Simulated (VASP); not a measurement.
# Adsorption sites of OH on Ag(100), part 4 of 7

Aim: adsorption energies of OH on the high-symmetry sites of Ag(100), at a coverage of 1/4.

VASP 6.6.1, plane waves and PAW; the level of theory is named at each step.

So far. Step 4 (Surface relaxation): The run ended after 7 ionic steps, 0.023 eV below its first step, once the forces on the free atoms met EDIFFG = -0.03. Step 5 (Vacuum level and density of states): The vacuum level lies 4.22 eV above the Fermi level at the upper face; both faces agree, as the slab has next to no dipole.

### 6. The free molecule

This step: PBEsol, spin-polarised, with small moments to start from; plane waves and PAW (O, H) (VASP 6.6.1).

System of this step: HO (OH). The cell holds 2 atoms: 1 O and 1 H. Cell: a = 11.000 Å, b = 11.500 Å, c = 13.000 Å, α = 90.0°, β = 90.0°, γ = 90.0°. Vacuum lies along a, b and c.

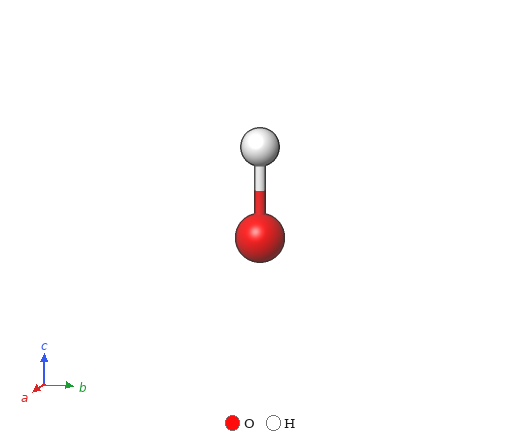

The cell of this step (oxygen red, hydrogen white).

The adsorption energy needs the molecule on its own, relaxed in a large box with the same cutoff and functional.

Input file INCAR:

```
SYSTEM = HO
PREC = Normal
ENCUT = 440
EDIFF = 1E-05
NELM = 120
ISMEAR = 0
SIGMA = 0.01
LREAL = .FALSE.
ALGO = Normal
GGA = PS
NBANDS = 12
ISPIN = 2
MAGMOM = 0.6 0.6
LORBIT = 11
LWAVE = .FALSE.
LCHARG = .FALSE.
NCORE = 4
LASPH = .TRUE.
IBRION = 2
NSW = 30
ISIF = 2
EDIFFG = -0.03
POTIM = 0.4
MAXMIX = 40
ISYM = 0
```

Input file POSCAR:

```
HO
1.0
   11.0000000000      0.0000000000      0.0000000000
    0.0000000000     11.5000000000      0.0000000000
    0.0000000000      0.0000000000     13.0000000000
O H
1 1
Direct
    0.5000000000      0.5000000000      0.4623076900
    0.5000000000      0.5000000000      0.5376923100
```

Input file KPOINTS:

```
Automatic mesh
0
Gamma
1 1 1
0 0 0
```

PAW data sets: O and H (PBE family, release 64).

Launch:

```console
mpirun -np 4 vasp_gam
```

Log:

```text
[banner, memory and clock lines left out]
running    4 mpi-ranks, on    1 nodes
 distrk:  each k-point on    4 cores,    1 groups
 distr:  one band on    4 cores,    1 groups

 POSCAR found type information on POSCAR O H
 POSCAR found :  2 types and       2 ions
 [... a notice as in an earlier step ...]

 LDA part: xc-table for (Slater+PW92), standard interpolation
 POSCAR, INCAR and KPOINTS ok, starting setup
 FFT: planning ... GRIDC
 FFT: planning ... GRID_SOFT
 FFT: planning ... GRID
 WAVECAR not read
 entering main loop
       N       E                     dE             d eps       ncg     rms          rms(c)
DAV:   1     0.595440096800E+02    0.59544E+02   -0.12300E+03    64   0.212E+02
DAV:   2     0.981684343340E+01   -0.49727E+02   -0.49158E+02    92   0.531E+01
DAV:   3    -0.682248772645E+01   -0.16639E+02   -0.16601E+02    72   0.401E+01
DAV:   4    -0.772008499554E+01   -0.89760E+00   -0.89447E+00    60   0.105E+01
DAV:   5    -0.772837365761E+01   -0.82887E-02   -0.77921E-02    52   0.101E+00    0.596E+00
DAV:   6    -0.704499722718E+01    0.68338E+00   -0.22184E+00    48   0.695E+00    0.552E+00
DAV:   7    -0.755454425837E+01   -0.50955E+00   -0.31488E-01    52   0.331E+00    0.347E+00
DAV:   8    -0.763213211542E+01   -0.77588E-01   -0.76993E-02    48   0.137E+00    0.188E+00
DAV:   9    -0.766679717646E+01   -0.34665E-01   -0.49128E-02    60   0.136E+00    0.444E-01
DAV:  10    -0.768585552364E+01   -0.19058E-01   -0.50287E-03    56   0.446E-01    0.143E-01
DAV:  11    -0.769678712120E+01   -0.10932E-01   -0.12120E-03    48   0.150E-01    0.126E-01
DAV:  12    -0.770097897590E+01   -0.41919E-02   -0.31341E-03    52   0.208E-01    0.155E-01
DAV:  13    -0.770098997555E+01   -0.11000E-04   -0.83311E-05    60   0.646E-02    0.152E-01
DAV:  14    -0.770089535057E+01    0.94625E-04   -0.58834E-05    60   0.356E-02    0.168E-01
DAV:  15    -0.770204020815E+01   -0.11449E-02   -0.45660E-03    56   0.223E-01    0.151E-01
DAV:  16    -0.770364779332E+01   -0.16076E-02   -0.42342E-04    48   0.120E-01    0.111E-01
DAV:  17    -0.770555795047E+01   -0.19102E-02   -0.78042E-04    56   0.129E-01    0.326E-02
DAV:  18    -0.770719524968E+01   -0.16373E-02   -0.74162E-04    52   0.107E-01    0.204E-02
DAV:  19    -0.770790052137E+01   -0.70527E-03   -0.11864E-04    48   0.452E-02    0.171E-02
DAV:  20    -0.770871046750E+01   -0.80995E-03   -0.64321E-05    52   0.348E-02    0.113E-02
DAV:  21    -0.770894793003E+01   -0.23746E-03   -0.12489E-05    64   0.150E-02    0.900E-03
DAV:  22    -0.770909879636E+01   -0.15087E-03   -0.76535E-06    52   0.104E-02    0.789E-03
DAV:  23    -0.770916433442E+01   -0.65538E-04   -0.55564E-06    48   0.966E-03    0.368E-03
DAV:  24    -0.770920565107E+01   -0.41317E-04   -0.76999E-07    48   0.438E-03    0.276E-03
DAV:  25    -0.770922510715E+01   -0.19456E-04   -0.42813E-07    48   0.288E-03    0.285E-03
DAV:  26    -0.770923392978E+01   -0.88226E-05   -0.14562E-07    52   0.197E-03
   1 F= -.77092339E+01 E0= -.77092339E+01  d E =-.770923E+01  mag=     1.0000
 curvature:   0.00 expect dE= 0.000E+00 dE for cont linesearch  0.000E+00
 trial: gam= 0.00000 g(F)=  0.139E-01 g(S)=  0.000E+00 ort = 0.000E+00 (trialstep = 0.100E+01)
 search vector abs. value=  0.139E-01
 bond charge predicted
       N       E                     dE             d eps       ncg     rms          rms(c)
DAV:   1    -0.769548315423E+01    0.13742E-01   -0.18006E+00    64   0.872E+00    0.540E-01
DAV:   2    -0.768805480752E+01    0.74283E-02   -0.43522E-02    56   0.125E+00    0.252E-01
DAV:   3    -0.769143864307E+01   -0.33838E-02   -0.28323E-03    48   0.336E-01    0.150E-01
DAV:   4    -0.769192102180E+01   -0.48238E-03   -0.93855E-04    48   0.205E-01    0.854E-02
DAV:   5    -0.769774982693E+01   -0.58288E-02   -0.81950E-04    48   0.129E-01    0.194E-02
DAV:   6    -0.769858141742E+01   -0.83159E-03   -0.73328E-05    52   0.452E-02    0.121E-02
DAV:   7    -0.769896492069E+01   -0.38350E-03   -0.42014E-05    52   0.342E-02    0.917E-03
DAV:   8    -0.769917120483E+01   -0.20628E-03   -0.54463E-06    48   0.118E-02    0.883E-03
DAV:   9    -0.769924893233E+01   -0.77727E-04   -0.30478E-06    60   0.829E-03    0.447E-03
DAV:  10    -0.769928428786E+01   -0.35356E-04   -0.13977E-06    52   0.532E-03    0.187E-03
DAV:  11    -0.769929859799E+01   -0.14310E-04   -0.21015E-07    48   0.204E-03    0.186E-03
DAV:  12    -0.769930257477E+01   -0.39768E-05   -0.72580E-08    48   0.115E-03
   2 F= -.76993026E+01 E0= -.76993026E+01  d E =0.993136E-02  mag=     1.0000
 trial-energy change:    0.009931  1 .order    0.009083   -0.013878    0.032043
 step:   0.2799(harm=  0.3022)  dis= 0.00458  next Energy=    -7.711157 (dE=-0.192E-02)
 bond charge predicted
       N       E                     dE             d eps       ncg     rms          rms(c)
DAV:   1    -0.770914509129E+01   -0.98465E-02   -0.93160E-01    64   0.626E+00    0.381E-01
DAV:   2    -0.771027972642E+01   -0.11346E-02   -0.17886E-02    48   0.837E-01    0.379E-02
DAV:   3    -0.771108599730E+01   -0.80627E-03   -0.26150E-04    48   0.101E-01    0.166E-02
DAV:   4    -0.771115257206E+01   -0.66575E-04   -0.16433E-05    48   0.235E-02    0.704E-03
DAV:   5    -0.771115317962E+01   -0.60755E-06   -0.10866E-06    60   0.547E-03
   3 F= -.77111532E+01 E0= -.77111532E+01  d E =-.191925E-02  mag=     1.0000
 curvature:  -0.15 expect dE=-0.835E-07 dE for cont linesearch -0.835E-07
 trial: gam= 0.00000 g(F)=  0.553E-06 g(S)=  0.000E+00 ort =-0.876E-04 (trialstep = 0.856E+00)
 search vector abs. value=  0.553E-06
 reached required accuracy - stopping structural energy minimisation
```

Elapsed: 58 s, on 4 MPI ranks of Intel Xeon Platinum 8488C (Sapphire Rapids), shared host; peak memory 1.1 GiB; 3.8 min of CPU time.

Parts of OUTCAR (step 6):

```text
   k-points           NKPTS =      1   k-points in BZ     NKDIM =      1   number of bands    NBANDS=     12

   ENCUT  =  440.0 eV  32.34 Ry    5.69 a.u.  18.81 19.67 22.23*2*pi/ulx,y,z

   NELECT =       7.0000    total number of electrons

 E-fermi :  -7.1451

 spin component 1
 k-point     1 :       0.0000    0.0000    0.0000
  band No.  band energies     occupation
      1     -25.2178      1.00000
      2     -11.5206      1.00000
      3      -9.8345      1.00000
      4      -7.9134      1.00000
      5      -0.7506      0.00000
      6       0.2948      0.00000
      7       0.7434      0.00000
      8       0.8969      0.00000
      9       0.9809      0.00000
    ...

 spin component 2
 k-point     1 :       0.0000    0.0000    0.0000
  band No.  band energies     occupation
      1     -23.6670      1.00000
      2     -10.8177      1.00000
      3      -7.1936      1.00000
      4      -6.5045      0.00000
      5      -0.6422      0.00000
      6       0.3149      0.00000
      7       0.7533      0.00000
      8       0.9085      0.00000
    ...

  Total       -0.3201791     -0.2658520     -0.2837386      0.0197633     -0.0000010     -0.0000001
  in kB       -0.3119390     -0.2590101     -0.2764363      0.0192546     -0.0000010     -0.0000001
  external PRESSURE =      -0.2824618 kB  Pullay stress =       0.0000000 kB

 POSITION                                       TOTAL-FORCE (eV/Angst)
 -----------------------------------------------------------------------------------
      5.50000      5.75000      6.00542        -0.000000     -0.000001      0.002677
      5.50000      5.75000      6.99458         0.000000      0.000001     -0.002677
 -----------------------------------------------------------------------------------
    total drift:                               -0.000001     -0.000001     -0.003466

  FREE ENERGIE OF THE ION-ELECTRON SYSTEM (eV)
  ---------------------------------------------------
  free  energy   TOTEN  =        -7.7111531796 eV

  energy  without entropy=       -7.7111531796  energy(sigma->0) =       -7.71115318

 magnetization (x)
# of ion       s       p       d       tot
------------------------------------------
    1        0.010   0.762   0.000   0.772
    2       -0.015   0.010   0.000  -0.006
--------------------------------------------------
tot         -0.006   0.772   0.000   0.766

[... 1 part as in an earlier step ...]

[... 7 further parts left out ...]
```

CONTCAR:

```
HO
   1.00000000000000
    11.0000000000000000    0.0000000000000000    0.0000000000000000
     0.0000000000000000   11.5000000000000000    0.0000000000000000
     0.0000000000000000    0.0000000000000000   13.0000000000000000
  O               H
     1     1
Direct
     0.5000000000322947    0.5000000004111887    0.4619553952453169
     0.4999999999677053    0.4999999995888111    0.5380446047546832
```

Relaxation path:

```
step  energy less that of the first step (eV)  largest force (eV/Å)
   1                                   0.0000                0.4240
   2                                   0.0099                0.9790
   3                                  -0.0019                0.0027
```

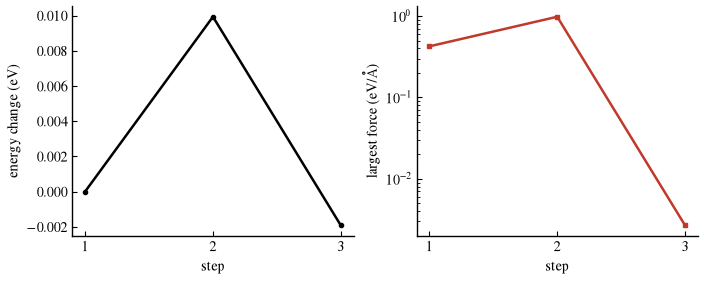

Energy and largest force along the relaxation.

Numbers from this step:

| Item | Value |
| --- | --- |
| electronic cycles | 43 |
| electrons | 7 |
| free energy (TOTEN) | -7.711 eV |
| moment of the cell, from the last line of the log | 1 μB |
| gap between the highest filled and lowest empty level | 0.6891 eV |

Spin moment in the PAW sphere by atom:

```
atom  spin moment in the PAW sphere (μB)
  O1                               0.772
  H2                              -0.006
```

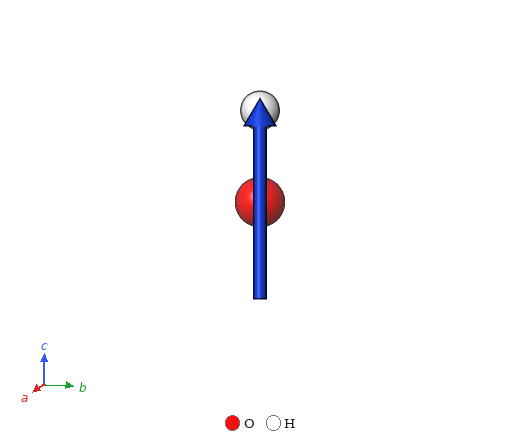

Spin moment in the PAW sphere as arrows, the longest 0.772 μB. Up and down stand for the sign. Arrows give size and sign along the axis of quantisation, drawn up and down the page.

The run ended after 3 ionic steps, 0.002 eV below its first step, once the forces on the free atoms met EDIFFG = -0.03.

Energy at zero smearing: -7.71115 eV.

### 7. Relaxing the adsorbate, site ontop

This step: PBEsol; plane waves and PAW (Ag, O, H) (VASP 6.6.1).

System of this step: Ag16HO (Ag(100)). The cell holds 18 atoms: 16 Ag, 1 O and 1 H. Cell: a = 5.729 Å, b = 5.729 Å, c = 21.076 Å, α = 90.0°, β = 90.0°, γ = 90.0°. It derives from Ag. OH over the ontop site of Ag(100). Vacuum lies along c.

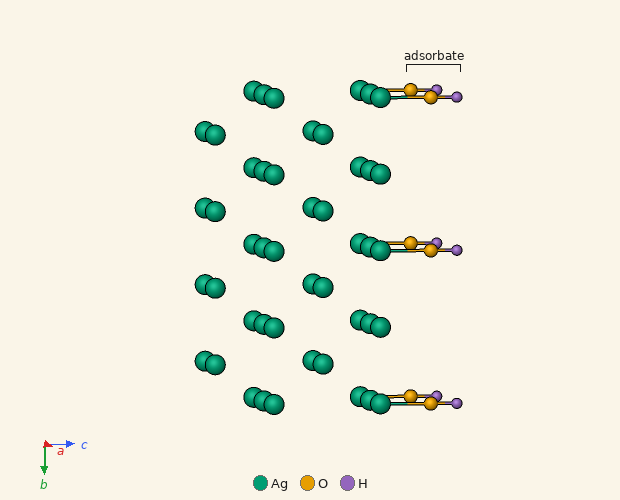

The cell of this step (silver teal, oxygen orange, hydrogen purple). 1×2×1 cells are drawn. Some periodic images of atoms are drawn too.

The adsorbate starts over a high-symmetry site, and it relaxes with the upper layers within that symmetry.

Input file INCAR:

```
SYSTEM = Ag16HO
PREC = Normal
ENCUT = 440
EDIFF = 1E-05
NELM = 120
ISMEAR = 1
SIGMA = 0.15
LREAL = Auto
ALGO = Fast
GGA = PS
NBANDS = 113
LASPH = .TRUE.
LORBIT = 11
LWAVE = .FALSE.
LCHARG = .FALSE.
KPAR = 2
NCORE = 2
IBRION = 2
NSW = 50
ISIF = 2
EDIFFG = -0.03
POTIM = 0.4
MAXMIX = 40
IDIPOL = 3
LDIPOL = .TRUE.
DIPOL = 0.5 0.5 0.528
```

Input file POSCAR:

```
Ag16HO
1.0
    5.7288599428      0.0000000000      0.0000000000
    0.0000000000      5.7288599428      0.0000000000
    0.0000000000      0.0000000000     21.0763735710
Ag O H
16 1 1
Selective dynamics
Direct
    0.2500000000      0.2500000000      0.3558486900  F F F
    0.7500000000      0.2500000000      0.3558486900  F F F
    0.2500000000      0.7500000000      0.3558486900  F F F
    0.7500000000      0.7500000000      0.3558486900  F F F
    0.0000000000      0.0000000000      0.4519495600  F F F
    0.5000000000      0.0000000000      0.4519495600  F F F
    0.0000000000      0.5000000000      0.4519495600  F F F
    0.5000000000      0.5000000000      0.4519495600  F F F
    0.2500000000      0.2500000000      0.5487188900  T T T
    0.7500000000      0.2500000000      0.5487188900  T T T
    0.2500000000      0.7500000000      0.5487188900  T T T
    0.7500000000      0.7500000000      0.5487188900  T T T
    0.0000000000      0.0000000000      0.6423821100  T T T
    0.5000000000      0.0000000000      0.6423821100  T T T
    0.0000000000      0.5000000000      0.6423821100  T T T
    0.5000000000      0.5000000000      0.6423821100  T T T
    0.0000000000      0.0000000000      0.7325304400  T T T
    0.0000000000      0.0000000000      0.7790280000  T T T
```

Input file KPOINTS:

```
Automatic mesh
0
Gamma
4 4 1
0 0 0
```

The projector-augmented-wave data sets are Ag, O and H (PBE family, release 64).

Launch:

```console
mpirun -np 4 vasp_std
```

Log:

```text
[banner, memory and clock lines left out]
running    4 mpi-ranks, on    1 nodes
[...]
[... a notice as in an earlier step ...]

 LDA part: xc-table for (Slater+PW92), standard interpolation
 POSCAR, INCAR and KPOINTS ok, starting setup
[...]
entering main loop
       N       E                     dE             d eps       ncg     rms          rms(c)
DAV:   1     0.109186676893E+04    0.10919E+04   -0.78568E+04  1364   0.124E+03
DAV:   2    -0.117925674801E+02   -0.11037E+04   -0.10502E+04  1466   0.294E+02
DAV:   3    -0.646266293683E+02   -0.52834E+02   -0.51639E+02  1496   0.601E+01
DAV:   4    -0.657303763974E+02   -0.11037E+01   -0.11019E+01  1480   0.886E+00
[...]
RMM:  22    -0.577456974069E+02   -0.43684E-04   -0.15868E-06   409   0.240E-03    0.894E-04
RMM:  23    -0.577457149002E+02   -0.17493E-04   -0.94004E-07   342   0.212E-03    0.347E-04
RMM:  24    -0.577457182408E+02   -0.33406E-05   -0.29937E-07   261   0.175E-03
   1 F= -.57745718E+02 E0= -.57741581E+02  d E =-.577457E+02
[... from here on, the cycles between the ionic steps are left out ...]
   2 F= -.57404659E+02 E0= -.57398665E+02  d E =0.341059E+00
   5 F= -.57862010E+02 E0= -.57856562E+02  d E =-.490325E-01
   9 F= -.57869609E+02 E0= -.57864271E+02  d E =-.511199E-02
  13 F= -.57871590E+02 E0= -.57866363E+02  d E =-.172349E-02
  17 F= -.57873287E+02 E0= -.57868094E+02  d E =-.340109E-03
  21 F= -.57875756E+02 E0= -.57870214E+02  d E =-.636353E-03
  25 F= -.57876035E+02 E0= -.57870403E+02  d E =-.915498E-03
  29 F= -.57877120E+02 E0= -.57871199E+02  d E =-.108568E-02
  33 F= -.57877153E+02 E0= -.57871179E+02  d E =-.111775E-02
  37 F= -.57877591E+02 E0= -.57871713E+02  d E =-.291821E-03
  41 F= -.57877648E+02 E0= -.57871814E+02  d E =-.348879E-03
  45 F= -.57877889E+02 E0= -.57872094E+02  d E =-.938171E-04
  49 F= -.57878191E+02 E0= -.57872312E+02  d E =-.753740E-04
  50 F= -.57878269E+02 E0= -.57872370E+02  d E =-.787588E-04
[...]
trial-energy change:   -0.000079  1 .order   -0.000051   -0.000056   -0.000045
 step:   1.8927(harm=  2.4362)  dis= 0.00405  next Energy=   -57.878336 (dE=-0.145E-03)
```

Elapsed: 21 min, on 4 MPI ranks; peak memory 1.3 GiB.

Parts of OUTCAR (step 7):

```text
 dipolmoment           0.000000      0.000000      0.094843 electrons x Angstroem

 k-point     1 :       0.0000    0.0000    0.0000
  band No.  band energies     occupation
    ...
     87      -0.6458      2.00000
     88       0.1140      2.00045
     89       0.1140      2.00045
     90       0.1265      2.00069
     91       0.1852      2.00419
     92       0.6374      0.11563
     93       0.6388      0.10836
     94       0.7393     -0.06787
     95       1.0886     -0.00000
     96       1.0886     -0.00000
    ...

  Total       -4.7104908     -4.7104908     -1.0843222      0.0000000      0.0000000      0.0000000
  in kB      -10.9104948    -10.9104948     -2.5115200      0.0000000      0.0000000      0.0000000
  external PRESSURE =      -8.1108365 kB  Pullay stress =       0.0000000 kB

 POSITION                                       TOTAL-FORCE (eV/Angst)
 -----------------------------------------------------------------------------------
      1.43221      1.43221      7.50000         0.029321      0.029321      0.132453
      4.29664      1.43221      7.50000        -0.029321      0.029321      0.132453
      1.43221      4.29664      7.50000         0.029321     -0.029321      0.132453
      4.29664      4.29664      7.50000        -0.029321     -0.029321      0.132453
      0.00000      0.00000      9.52546        -0.000000     -0.000000     -0.152864
      2.86443      0.00000      9.52546         0.000000     -0.000000     -0.149840
      0.00000      2.86443      9.52546         0.000000     -0.000000     -0.149840
      2.86443      2.86443      9.52546         0.000000     -0.000000     -0.142145
      1.42743      1.42743     11.55200        -0.002144     -0.002144      0.001891
      4.30143      1.42743     11.55200         0.002144     -0.002144      0.001891
      1.42743      4.30143     11.55200        -0.002144      0.002144      0.001891
      4.30143      4.30143     11.55200         0.002144      0.002144      0.001891
      0.00000      0.00000     13.51928        -0.000000     -0.000000      0.034612
      2.86443      0.00000     13.56185        -0.000000     -0.000000      0.006420
[...]
-----------------------------------------------------------------------------------
    total drift:                                0.000000      0.000000      0.053381

  FREE ENERGIE OF THE ION-ELECTRON SYSTEM (eV)
  ---------------------------------------------------
  free  energy   TOTEN  =       -57.8782693984 eV

  energy  without entropy=      -57.8605718374  energy(sigma->0) =      -57.87237021

 vacuum level on the upper side and lower side of the slab         5.194         4.634

[... 7 parts as in an earlier step ...]

[... 12 further parts left out ...]
[key lines of the parts left out:]
E-fermi :   0.5395
```

The steps of the relaxation (22 of 50):

```
step  energy less that of the first step (eV)  largest force (eV/Å)
   1                                   0.0000                2.6953
   3                                  -0.0673                1.5240
   6                                  -0.1183                0.4159
   8                                  -0.1218                0.2085
  10                                  -0.1241                0.2121
  13                                  -0.1259                0.2155
  15                                  -0.1270                0.0894
  17                                  -0.1276                0.0897
  20                                  -0.1299                0.0967
  22                                  -0.1302                0.1187
  24                                  -0.1303                0.1768
  27                                  -0.1312                0.1195
  29                                  -0.1314                0.0874
  31                                  -0.1314                0.0653
  34                                  -0.1315                0.0414
  36                                  -0.1317                0.0646
  38                                  -0.1319                0.0353
  41                                  -0.1319                0.0626
  43                                  -0.1320                0.0454
  45                                  -0.1322                0.0364
  48                                  -0.1325                0.0358
  50                                  -0.1326                0.0346
```

The atoms that moved most (Å):

```
atom     dx      dy      dz  length
 O17  0.000   0.000   0.108   0.108
 H18  0.000   0.000   0.098   0.098
Ag16  0.000   0.000  -0.056   0.056
Ag14  0.000   0.000   0.023   0.023
Ag15  0.000   0.000   0.023   0.023
Ag13  0.000   0.000  -0.020   0.020
Ag12  0.005   0.005  -0.013   0.015
Ag10  0.005  -0.005  -0.013   0.015
```

Final coordinates:

```xyz
18
Lattice="5.7289 0.0000 0.0000 0.0000 5.7289 0.0000 0.0000 0.0000 21.0764" Properties=species:S:1:pos:R:3
Ag    1.4322    1.4322    7.5000
Ag    4.2966    1.4322    7.5000
Ag    1.4322    4.2966    7.5000
Ag    4.2966    4.2966    7.5000
Ag    0.0000    0.0000    9.5255
Ag    2.8644    0.0000    9.5255
Ag    0.0000    2.8644    9.5255
Ag    2.8644    2.8644    9.5255
Ag    1.4274    1.4274   11.5520
Ag    4.3014    1.4274   11.5520
Ag    1.4274    4.3014   11.5520
Ag    4.3014    4.3014   11.5520
Ag    0.0000    0.0000   13.5193
Ag    2.8644    0.0000   13.5618
Ag    0.0000    2.8644   13.5618
Ag    2.8644    2.8644   13.4830
O     0.0000    0.0000   15.5474
H     0.0000    0.0000   16.5170
```

The run used up its steps with a largest force of 0.03 eV/Å at its last finished step, so it is continued.

(Continued in part 5 of 7.)

[Lines on the potential files, build, host, timing and source positions are cut from VASP's logs without a mark.]

[Logs are printed without paths, hosts, clocks, repeated set-up lines and the standing remarks that a program may print on its own settings, such as how far it seeks lower states.]

[Hosts, paths, dates, database ids (printed as entryN), source tags and the programs' standing remarks are cut or masked in the printed files.]

[Runs that stopped without an error message from VASP are left out.]

[In band tables of VASP the shares of atoms and orbitals are scaled to a sum of 1 inside the atoms' spheres.]
